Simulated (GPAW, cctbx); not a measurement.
## SnPt3: deformation density and structure factors from DFT

Aim: compute the bonding part of the density of SnPt3, find which reflections carry it, and see how it biases an ordinary refinement.

The structure was built from the Cu3Au structure type, with a starting volume within about 10 % of a database entry's, and then relaxed; it need not be the stable form. All numbers below are calculated.

## 1. Relax the structure

The density hangs on the geometry, so cell and atoms are relaxed first, with the symmetry held. The cutoff is set higher than for the density because stress converges slowly with plane waves.

Settings: GPAW 26.7.0, PBE, 570 eV, 5×5×5 k-points, Fermi–Dirac width 0.1 eV, BFGS to 0.03 eV/Å.

```text
cell
1.0
     4.023013811    0.000000000    0.000000000
     0.000000000    4.023013811    0.000000000
     0.000000000    0.000000000    4.023013811
Sn Pt
1 3
Direct
0.000000000 0.000000000 0.000000000
0.000000000 0.500000000 0.500000000
0.500000000 0.000000000 0.500000000
0.500000000 0.500000000 0.000000000
```

```console
$ OMP_NUM_THREADS=1 mpirun -n 4 gpaw python run.py > gpaw.log
```

```text
BFGS:    0      -24.891228        0.539736
BFGS:    1      -24.902373        0.412197
BFGS:    2      -24.918654        0.015122
cell  4.0560 4.0560 4.0560  90.00 90.00 90.00
volume 66.724 A^3, largest force 0.000 eV/A, largest stress 0.15 GPa
```

After 2 steps the volume has changed by +2.5 % and the energy by -0.027 eV; the largest stress left is 0.15 GPa. It took 33 s on 4 cores of Arm Neoverse N1 (shared host), peak memory 0.74 GiB.

Relaxed structure: Pm-3m (no. 221), a = 4.0560 Å, b = 4.0560 Å, c = 4.0560 Å, α = 90.00°, β = 90.00°, γ = 90.00°.

```csv
atom,mult.,x,y,z
Pt1,3,0,1/2,1/2
Sn1,1,0,0,0
```

## 2. Density and charge transfer

X-rays see the whole electron density, so the PAW density is rebuilt with its core regions. Subtracting spherical free atoms from the same code cancels the cores and leaves the deformation density Δρ, the part due to bonding.

Settings: PBE, 450 eV, 6×6×6 k-points, Fermi–Dirac width 0.1 eV; primitive cell of 4 atoms.

```console
$ OMP_NUM_THREADS=1 mpirun -n 4 gpaw python run.py > gpaw.log
```

```text
|iter:   1|       0s |  -25.738325 | +0.30 |       |
|iter:   2|       1s |  -25.624257 | -2.02 | -1.31 |
|iter:   3|       2s |  -26.972583 | -0.81 | -1.32 |
...
|iter:   8|       6s |  -24.820527c| -5.69 | -3.96 |
|iter:   9|       7s |  -24.820525c| -6.98 | -4.52c|
|iter:  10|       8s |  -24.820524c| -7.71c| -5.10c|
```

```text
grid (40, 40, 40)  electrons 284.000  moved by bonding 0.944 e
deformation density beyond 0.5 A of the nuclei: max 0.162, min -0.176 e/A^3
atom        x       y       z   Voronoi charge  moment
Pt1    0.0000  0.5000  0.5000     -0.048       0.00
Pt2    0.5000  0.0000  0.5000     -0.048       0.00
Pt3    0.5000  0.5000  0.0000     -0.048       0.00
Sn4    0.0000  0.0000  0.0000      0.145       0.00
mean inner potential of superposed free atoms 31.141 V
total magnetic moment 0.000 muB
```

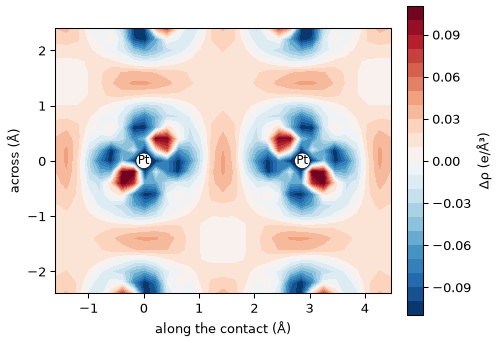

Deformation density in a plane through the shortest contact of the Pt atom at the origin; red gains electrons, blue loses them.

Pt gains most (-0.05 e) and Sn loses most (+0.14 e), as electronegativity suggests. Along the shortest contact from the Pt atom at the map's origin, Pt–Pt at 2.87 Å, Δρ is +0.04 e/Å³ at the midpoint: little piles up between the atoms, as is usual in a metallic crystal, which this run finds. At the midpoints of other shortest contacts it is +0.03 (Pt–Sn, 2.87 Å) e/Å³. Point values carry grid noise of about 0.01 e/Å³. The run needed 10 iterations, 17 s.

## 3. From the density to structure factors

The Fourier components of Δρ, added to those of the free atoms, give the static X-ray structure factors; the Mott–Bethe relation turns them into the Fourier components V of the potential that fast electrons feel.

```text
static structure factors of the conventional cell: F in electrons, V (Mott-Bethe) in volts
   h  k  l      d  |F| table  |F| free   |F| DFT   change   |V| free  |V| DFT  change %
   0  1  0  4.0560    27.482    27.398    27.446    0.048     0.680    0.626     -7.9
   0  1  1  2.8680    26.537    26.487    26.486   -0.001     0.855    0.855      0.0
   1  1  1  2.3417   235.098   234.973   234.495   -0.478    18.468   18.648      1.0
   0  2  0  2.0280   225.438   225.269   224.801   -0.467    16.592   16.725      0.8
   0  2  1  1.8139    24.322    24.276    24.223   -0.053     0.842    0.854      1.4
   1  2  1  1.6559    23.776    23.725    23.587   -0.138     0.805    0.831      3.2
   0  2  2  1.4340   198.027   197.812   197.856    0.044    12.175   12.169     -0.1
   1  2  2  1.3520    22.446    22.416    22.345   -0.070     0.701    0.710      1.3
   0  3  0  1.3520    22.446    22.416    22.332   -0.084     0.701    0.712      1.5
   0  3  1  1.2826    22.076    22.056    22.054   -0.002     0.672    0.672      0.0
   1  3  1  1.2229   183.729   183.651   183.793    0.141    10.309   10.295     -0.1
   2  2  2  1.1709   179.699   179.667   179.768    0.102     9.825    9.816     -0.1
   0  3  2  1.1249    21.113    21.111    21.110   -0.000     0.599    0.599      0.0
   1  3  2  1.0840    20.829    20.827    20.838    0.011     0.579    0.578     -0.1
```

The largest X-ray change is -0.48 e on 111, 0.2 % of |F|. For electrons V goes as (Z − F)/g², so a change of F counts against Z − F, which is small at low angle and wherever the atoms' terms cancel: |V| of 010 moves by -7.9 % (0.68 to 0.63 V) against +0.2 % in |F|. The tabulated Hartree–Fock atoms differ from the free DFT atoms by up to 0.21 e, so the choice of reference atom matters too.

## 4. How cheap can the run be?

Cutoff and k-mesh: one is changed at a time, to find what the result needs.

```
         run  ΔF 111 (e)  ΔF 020 (e)  ΔF 131 (e)  q(Pt) (e)  moved (e)  time
450 eV 6×6×6      -0.478      -0.467      +0.141     -0.048      0.944  17 s
250 eV 6×6×6      -0.514      -0.491      +0.225     -0.047      1.111  11 s
350 eV 6×6×6      -0.483      -0.471      +0.154     -0.048      0.949  16 s
750 eV 6×6×6      -0.479      -0.467      +0.140     -0.048      0.950  35 s
450 eV 2×2×2      -0.587      -0.523      +0.180     -0.027      1.120  10 s
450 eV 3×3×3      -0.475      -0.479      +0.141     -0.043      0.949  10 s
```

Within 0.01 e of the base on all three: 750 eV 6×6×6. The largest error, 0.109 e, comes with 450 eV 2×2×2. The moved charge is off by up to 19 % among these runs. Times are from shared hosts.

## 5. What a spherical-atom refinement makes of it

Routine crystallography fits spherical atoms. To see the bias, intensities are simulated from tabulated atoms plus the DFT change ΔF, so that bonding alone can misfit (4384 reflections of the full sphere, merged to the counts below, to 0.4 Å, 1.5 % proportional noise plus counting noise, assumed isotropic U as listed, Δρ smeared by the mean U) and refined with cctbx over different ranges.

| range | data | R1 | GooF | U Pt1 (true 0.006) | U Sn1 (true 0.0072) | largest shift (Å) | Δρ max, min (e/Å³) |
| --- | --- | --- | --- | --- | --- | --- | --- |
| all data | 148 | 0.0029 | 0.91 | 0.0060 | 0.0072 | 0.0000 | 0.42, -0.58 |
| low resolution, d > 0.84 | 23 | 0.0021 | 0.80 | 0.0059 | 0.0071 | 0.0000 | 0.13, -0.15 |
| high order, d < 0.75 | 116 | 0.0033 | 0.94 | 0.0060 | 0.0072 | 0.0000 | 0.46, -0.55 |
| occupancies free, d > 0.7 | 36 | 0.0021 | 0.83 | 0.0059 | 0.0071 | 0.0000 | 0.20, -0.17 |

With all data GooF is 0.91, so at this noise the bonding hardly shows; the top residual peak, near noise level, lies 2.03 Å from Pt and 2.03 Å from Pt. No U is off by more than 3 s.u. at low resolution. Symmetry fixes every coordinate, so the shifts are zero by construction. With Pt1 held at 1 and the scale free, the other occupancies refine to Sn1 1.000(0.002), within three s.u. of full.

## 6. Answer

Bonding moves 0.94 e in the primitive cell of SnPt3 and changes the structure factors of the conventional cell in the table above by at most 0.48 e (111, 0.2 %), and among reflections above 2 % of the strongest by up to 0.6 % (121). The shortest bond, Pt–Pt, has Δρ = +0.04 e/Å³ at its midpoint, with no localised bond charge. Within 0.01 e of the base on all three: 750 eV 6×6×6. The largest error, 0.109 e, comes with 450 eV 2×2×2. The moved charge is off by up to 19 % among these runs. With all data GooF is 0.91, so at this noise the bonding hardly shows. Limits: static density, frozen cores, no spin–orbit coupling.

[Outputs are excerpts: Python notices, other lines and further rows are left out; steps that failed or that the build refused (PBEsol, TPSS) are not shown.]

[Logs are printed without paths, hosts, clocks, repeated set-up lines and the standing remarks that a program may print on its own settings, such as how far it seeks lower states.]
